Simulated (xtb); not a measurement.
Frequency calculation, with input and output: SiH₂O₂F₂

- system: SiH₂O₂F₂, SMILES O[Si](O)(F)F
- method: GFN2-xTB (xtb 6.7.1)

The geometry was optimised with GFN2-xTB.

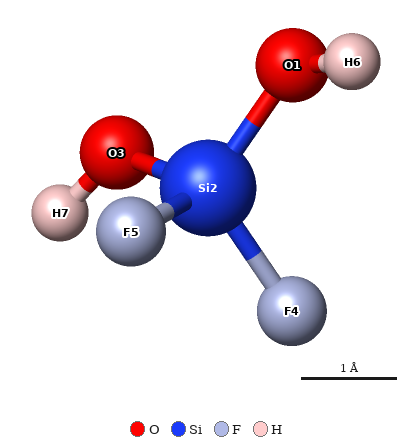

The structure (ball-and-stick view, seen at a tilt; atoms are numbered from 1 in the order of the input).

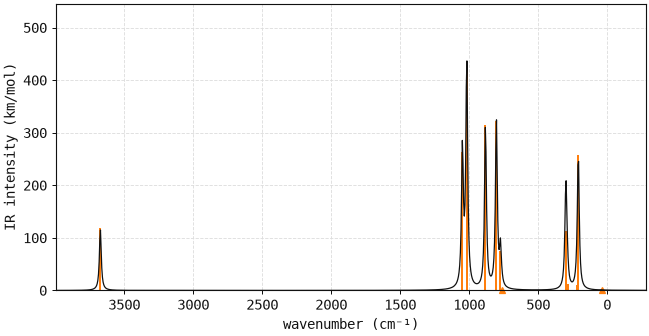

Harmonic infrared spectrum, unscaled: sticks (degenerate modes added up, dark ones marked on the axis) with a Lorentzian envelope of 16 cm⁻¹ full width, scaled to the tallest stick. 15 modes from 40 to 3674 cm⁻¹, none imaginary. The strongest line is at 1018 cm⁻¹ (437 km/mol). All modes, in cm⁻¹ (km/mol): 40 (0.5), 209 (95), 210 (162), 217 (11.1), 287 (13.1), 296 (112), 301 (112), 763 (1.4), 774 (76), 803 (322), 882 (314), 1018 (437), 1049 (264), 3673 (17.1), 3674 (101).

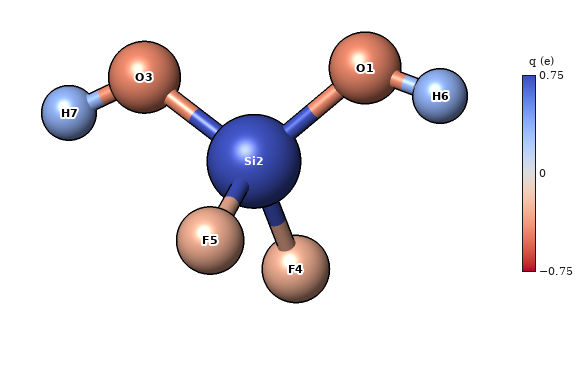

Mulliken charges, as the colour of each atom (ball-and-stick view, seen at a tilt; atoms are numbered from 1 in the order of the input). By element: O −0.42, Si +0.72, F −0.27 and H +0.33 e.

These pictures come from the run below.

### Input file (struc.xyz)
```
7
F2H2O2Si
O     -1.06472     0.53021     0.89530
Si    -0.00984    -0.01760    -0.16601
O      1.26646    -0.47148     0.67321
F     -0.60136    -1.20441    -1.05552
F      0.34841     1.07025    -1.27861
H     -1.89782     0.90782     0.62700
H      2.02007    -0.88278     0.25903
```

### File xtb.inp
```
$hess
   step=0.005
$end
```

Launch command:
```bash
xtb struc.xyz --gfn 2 --uhf 0 --input xtb.inp --hess > run.log 2> xtb.err
```

### What the program printed
```
* xtb version 6.7.1
   ID    Z sym.   atoms
    1    8 O      1, 3
    2   14 Si     2
    3    9 F      4, 5
    4    1 H      6, 7

           -------------------------------------------------
          |                Calculation Setup                |
           -------------------------------------------------

          program call               : xtb struc.xyz --gfn 2 --uhf 0 --input xtb.inp --hess
          coordinate file            : struc.xyz
          omp threads                :                     1

           -------------------------------------------------
          |                 G F N 2 - x T B                 |
           -------------------------------------------------

      * Hamiltonian:
        H0-scaling (s, p, d)           1.850000    2.230000    2.230000
        zeta-weighting                 0.500000
      * Dispersion:
        s8                             2.700000
        a1                             0.520000
        a2                             5.000000
        s9                             5.000000
      * Repulsion:
        kExp                           1.500000    1.000000
        rExp                           1.000000
      * Coulomb:
        alpha                          2.000000
        third order                    shell-resolved
        anisotropic                    true
        a3                             3.000000
        a5                             4.000000
        cn-shift                       1.200000
        cn-exp                         4.000000
        max-rad                        5.000000

          ...................................................
          :                      SETUP                      :
          :.................................................:
          :  # basis functions                  28          :
          :  # atomic orbitals                  27          :
          :  # shells                           13          :
          :  # electrons                        32          :
          :  max. iterations                   250          :
          :  Hamiltonian                  GFN2-xTB          :
          :  restarted?                      false          :
          :  GBSA solvation                  false          :
          :  PC potential                    false          :
          :  electronic temp.          300.0000000     K    :
          :  accuracy                    1.0000000          :
          :  -> integral cutoff          0.2500000E+02      :
          :  -> integral neglect         0.1000000E-07      :
          :  -> SCF convergence          0.1000000E-05 Eh   :
          :  -> wf. convergence          0.1000000E-03 e    :
          :  Broyden damping             0.4000000          :
          :  net charge                          0          :
          :  unpaired electrons                  0          :
          ...................................................

 iter      E             dE          RMSdq      gap      omega  full diag
   1    -20.6217271 -0.206217E+02  0.747E+00   11.61       0.0  T
   2    -20.6587548 -0.370278E-01  0.407E+00   10.63       1.0  T
   3    -20.6613364 -0.258154E-02  0.107E+00   10.70       1.0  T
   4    -20.6629139 -0.157756E-02  0.483E-01   10.41       1.0  T
   5    -20.6622210  0.692919E-03  0.449E-01   10.72       1.0  T
   6    -20.6631985 -0.977481E-03  0.218E-01   10.62       1.0  T
   7    -20.6634765 -0.278042E-03  0.235E-02   10.54       1.6  T
   8    -20.6634779 -0.138208E-05  0.320E-03   10.53      11.8  T
   9    -20.6634779 -0.404095E-07  0.185E-03   10.53      20.4  T
  10    -20.6634780 -0.889663E-08  0.140E-03   10.54      27.1  T
  11    -20.6634780 -0.105030E-07  0.299E-04   10.54     126.6  T
  12    -20.6634780 -0.524782E-09  0.233E-05   10.54    1620.3  T

   *** convergence criteria satisfied after 12 iterations ***

         #    Occupation            Energy/Eh            Energy/eV
      -------------------------------------------------------------
         1        2.0000           -0.9033442             -24.5812
       ...           ...                  ...                  ...
        10        2.0000           -0.5269658             -14.3395
        11        2.0000           -0.5179334             -14.0937
        12        2.0000           -0.5075719             -13.8117
        13        2.0000           -0.5040781             -13.7167
        14        2.0000           -0.5024817             -13.6732
        15        2.0000           -0.4984395             -13.5632
        16        2.0000           -0.4937438             -13.4355 (HOMO)
        17                         -0.1065765              -2.9001 (LUMO)
        18                         -0.0821356              -2.2350
        19                         -0.0800788              -2.1791
        20                          0.0567871               1.5453
        21                          0.0933344               2.5398
       ...                                ...                  ...
        27                          0.9626521              26.1951
      -------------------------------------------------------------
                  HL-Gap            0.3871673 Eh           10.5354 eV
             Fermi-level           -0.3001602 Eh           -8.1678 eV

 SCC (total)                   0 d,  0 h,  0 min,  0.014 sec
 SCC setup                      ...        0 min,  0.000 sec (  0.746%)
 Dispersion                     ...        0 min,  0.000 sec (  3.442%)
 classical contributions        ...        0 min,  0.000 sec (  0.128%)
 integral evaluation            ...        0 min,  0.001 sec ( 10.101%)
 iterations                     ...        0 min,  0.009 sec ( 60.071%)
 molecular gradient             ...        0 min,  0.003 sec ( 23.565%)
 printout                       ...        0 min,  0.000 sec (  1.759%)

         :::::::::::::::::::::::::::::::::::::::::::::::::::::
         ::                     SUMMARY                     ::
         :::::::::::::::::::::::::::::::::::::::::::::::::::::
         :: total energy             -20.566809209464 Eh    ::
         :: gradient norm              0.000048361481 Eh/a0 ::
         :: HOMO-LUMO gap             10.535357383654 eV    ::
         ::.................................................::
         :: SCC energy               -20.663477114057 Eh    ::
         :: -> isotropic ES            0.084972461068 Eh    ::
         :: -> anisotropic ES         -0.000472286793 Eh    ::
         :: -> anisotropic XC         -0.004097623315 Eh    ::
         :: -> dispersion             -0.003261334701 Eh    ::
         :: repulsion energy           0.096667904593 Eh    ::
         :: add. restraining           0.000000000000 Eh    ::
         :: total charge              -0.000000000000 e     ::
         :::::::::::::::::::::::::::::::::::::::::::::::::::::

           -------------------------------------------------
          |                Numerical Hessian                |
           -------------------------------------------------
step length          :   0.00500
SCC accuracy         :   0.30000
Hessian scale factor :   1.00000
frozen atoms in %    :   0.00000    0
RMS gradient         :   0.00005
estimated CPU  time      0.01 min

writing file <hessian>.

 projected vibrational frequencies (cm⁻¹)
eigval :       -0.00    -0.00    -0.00     0.00     0.00     0.00
eigval :       39.85   209.44   209.50   216.93   287.45   296.46
eigval :      301.34   763.07   773.66   803.27   882.18  1017.93
eigval :     1049.25  3673.48  3673.66
           -------------------------------------------------
          |                Property Printout                |
           -------------------------------------------------

    * Orbital Energies and Occupations

         #    Occupation            Energy/Eh            Energy/eV
      -------------------------------------------------------------
         1        2.0000           -0.9033442             -24.5812
       ...           ...                  ...                  ...
         4        2.0000           -0.7077994             -19.2602
         5        2.0000           -0.6554445             -17.8356
         6        2.0000           -0.5796761             -15.7738
         7        2.0000           -0.5781531             -15.7323
         8        2.0000           -0.5451353             -14.8339
         9        2.0000           -0.5425103             -14.7625
        10        2.0000           -0.5269658             -14.3395
        11        2.0000           -0.5179334             -14.0937
        12        2.0000           -0.5075719             -13.8117
        13        2.0000           -0.5040781             -13.7167
        14        2.0000           -0.5024817             -13.6732
        15        2.0000           -0.4984396             -13.5632
        16        2.0000           -0.4937439             -13.4355 (HOMO)
        17                         -0.1065763              -2.9001 (LUMO)
        18                         -0.0821354              -2.2350
        19                         -0.0800786              -2.1790
        20                          0.0567871               1.5453
        21                          0.0933344               2.5398
        22                          0.1202515               3.2722
        23                          0.1628856               4.4323
        24                          0.4591371              12.4938
        25                          0.8187704              22.2799
        26                          0.9491568              25.8279
        27                          0.9626523              26.1951
      -------------------------------------------------------------
                  HL-Gap            0.3871675 Eh           10.5354 eV
             Fermi-level           -0.3001601 Eh           -8.1678 eV

     #   Z          covCN         q      C6AA      α(0)
     1   8 O        1.576    -0.423    21.354     6.236
     2  14 Si       2.961     0.718   161.205    27.757
     3   8 O        1.576    -0.423    21.354     6.236
     4   9 F        0.705    -0.269    11.983     4.088
     5   9 F        0.705    -0.269    11.983     4.088
     6   1 H        0.811     0.333     0.629     1.245
     7   1 H        0.811     0.333     0.629     1.245

 Mol. C6AA /au·bohr⁶  :        874.940395
 Mol. C8AA /au·bohr⁸  :      31666.731183
 Mol. α(0) /au        :         50.893386

Wiberg/Mayer (AO) data.
largest (>0.10) Wiberg bond orders for each atom

 ---------------------------------------------------------------------------
     #   Z sym  total        # sym  WBO       # sym  WBO       # sym  WBO
 ---------------------------------------------------------------------------
     1   8 O    2.235 --     2 Si   1.224     6 H    0.872
     2  14 Si   4.539 --     3 O    1.224     1 O    1.224     5 F    1.033
                             4 F    1.033
     3   8 O    2.235 --     2 Si   1.224     7 H    0.872
     4   9 F    1.173 --     2 Si   1.033
     5   9 F    1.173 --     2 Si   1.033
     6   1 H    0.889 --     1 O    0.872
     7   1 H    0.889 --     3 O    0.872
 ---------------------------------------------------------------------------

Topologies differ in total number of bonds
Writing topology from bond orders to xtbtopo.mol

molecular dipole:
                 x           y           z       tot (Debye)
 q only:        0.031       0.013       0.264
   full:        0.016       0.007       0.141       0.361
molecular quadrupole (traceless):
                xx          xy          yy          xz          yz          zz
 q only:        7.167      -5.200      -1.654      -1.227       0.402      -5.512
  q+dip:        8.789      -6.320      -1.880      -1.531       0.476      -6.909
   full:        9.415      -6.751      -1.952      -1.649       0.502      -7.464

           -------------------------------------------------
          |               Frequency Printout                |
           -------------------------------------------------
 projected vibrational frequencies (cm⁻¹)
Molecule has the following symmetry elements: (C2) 2*(sigma)
It seems to be the C2v point group
eigval :       -0.00    -0.00    -0.00     0.00     0.00     0.00
eigval :       39.85   209.44   209.50   216.93   287.45   296.46
eigval :      301.34   763.07   773.66   803.27   882.18  1017.93
eigval :     1049.25  3673.48  3673.66
 reduced masses (amu)
   1: 18.55   2: 19.44   3: 19.69   4: 16.63   5: 20.34   6: 15.98   7:  2.89   8: 11.33
   9:  7.25  10: 16.47  11: 18.68  12: 18.81  13: 20.05  14: 17.43  15:  4.08  16:  3.51
  17: 23.15  18: 21.72  19: 20.51  20:  1.90  21:  1.89
 IR intensities (km·mol⁻¹)
   1:  0.01   2:  0.03   3:  0.01   4:  0.00   5:  0.00   6:  0.03   7:  0.47   8: 94.97
   9:162.47  10: 11.10  11: 13.11  12:112.45  13:112.45  14:  1.38  15: 75.90  16:322.26
  17:314.00  18:436.70  19:263.57  20: 17.06  21:100.87
 Raman intensities (Ä⁴*amu⁻¹)
   1:  0.00   2:  0.00   3:  0.00   4:  0.00   5:  0.00   6:  0.00   7:  0.00   8:  0.00
   9:  0.00  10:  0.00  11:  0.00  12:  0.00  13:  0.00  14:  0.00  15:  0.00  16:  0.00
  17:  0.00  18:  0.00  19:  0.00  20:  0.00  21:  0.00
 output can be read by thermo (or use thermo option).
 writing <g98.out> molden fake output.
 recommended (thermochemical) frequency scaling factor: 1.0
           -------------------------------------------------
          |             Thermodynamic Functions             |
           -------------------------------------------------

c2v symmetry found (for desy threshold:  0.10E+00) used in thermo

          ...................................................
          :                      SETUP                      :
          :.................................................:
          :  # frequencies                          15      :
          :  # imaginary freq.                       0      :
          :  linear?                             false      :
          :  only rotor calc.                    false      :
          :  symmetry                              c2v      :
          :  rotational number                       2      :
          :  scaling factor                  1.0000000      :
          :  rotor cutoff                   50.0000000 cm⁻¹ :
          :  imag. cutoff                  -20.0000000 cm⁻¹ :
          :.................................................:

    mode    ω/cm⁻¹     T·S(HO)/kcal·mol⁻¹    T·S(FR)/kcal·mol⁻¹   T·S(vib)
   ------------------------------------------------------------------------
       1     39.85    -1.57019 ( 28.75%)    -1.12276 ( 71.25%)    -1.25140
       2    209.44    -0.61077 ( 99.68%)    -0.63202 (  0.32%)    -0.61084
       3    209.50    -0.61063 ( 99.68%)    -0.63194 (  0.32%)    -0.61069
       4    216.93    -0.59170 ( 99.72%)    -0.62162 (  0.28%)    -0.59179
       5    287.45    -0.44392 ( 99.91%)    -0.53827 (  0.09%)    -0.44400
       6    296.46    -0.42839 ( 99.92%)    -0.52914 (  0.08%)    -0.42847
   ------------------------------------------------------------------------

   temp. (K)  partition function   enthalpy   heat capacity  entropy
                                   cal/mol     cal/K/mol   cal/K/mol   J/K/mol
 298.15  VIB   54.9                 2596.907     15.048     15.603
         ROT  0.535E+05              888.752      2.981     24.617
         INT  0.294E+07             3485.659     18.029     40.220
         TR   0.969E+27             1481.254      4.968     39.703
         TOT                        4966.9134    22.9972    79.9232   334.3985

       T/K    H(0)-H(T)+PV         H(T)/Eh          T*S/Eh         G(T)/Eh
   ------------------------------------------------------------------------
    298.15    0.791528E-02    0.402595E-01    0.379741E-01    0.228541E-02
   ------------------------------------------------------------------------

         :::::::::::::::::::::::::::::::::::::::::::::::::::::
         ::                  THERMODYNAMIC                  ::
         :::::::::::::::::::::::::::::::::::::::::::::::::::::
         :: total free energy         -20.564523803479 Eh   ::
         ::.................................................::
         :: total energy              -20.566809209466 Eh   ::
         :: zero point energy           0.032344201253 Eh   ::
         :: G(RRHO) w/o ZPVE           -0.030058795266 Eh   ::
         :: G(RRHO) contrib.            0.002285405987 Eh   ::
         :::::::::::::::::::::::::::::::::::::::::::::::::::::

           -------------------------------------------------
          | TOTAL ENERGY              -20.566809209466 Eh   |
          | TOTAL ENTHALPY            -20.526549727946 Eh   |
          | TOTAL FREE ENERGY         -20.564523803479 Eh   |
          | GRADIENT NORM               0.000048379025 Eh/α |
          | HOMO-LUMO GAP              10.535364230129 eV   |
           -------------------------------------------------

------------------------------------------------------------------------
------------------------------------------------------------------------
 total:
 *  cpu-time:     0 d,  0 h,  0 min,  0.362 sec
 * ratio c/w:     0.561 speedup
 SCF:
 *  cpu-time:     0 d,  0 h,  0 min,  0.013 sec
 * ratio c/w:     0.926 speedup
 analytical hessian:
 *  cpu-time:     0 d,  0 h,  0 min,  0.331 sec
 * ratio c/w:     0.540 speedup
```

### Standard error
```
normal termination of xtb
```

### Results in brief

```csv
quantity,value
outcome,converged
electrons treated,32
total energy,−20.566809 hartree
dispersion energy,−0.003261 hartree
basis functions,28
HOMO,−13.44 eV
LUMO,−2.90 eV
zero-point energy,0.032344 hartree
dipole moment,0.36 D
"wavenumbers, lowest and highest",40 and 3674 cm⁻¹
hardware,"1 thread of Intel Xeon @ 2.50GHz (Skylake/Cascade Lake), 189 GiB of memory available, shared host"
wall time,0.75 s
peak memory,0.071 GiB
```

### Notes

Settings chosen away from the usual ones: method = gfn2-xtb; task = frequencies; x = {"hess_step": 0.005}; geo = {"prev": "A"}.
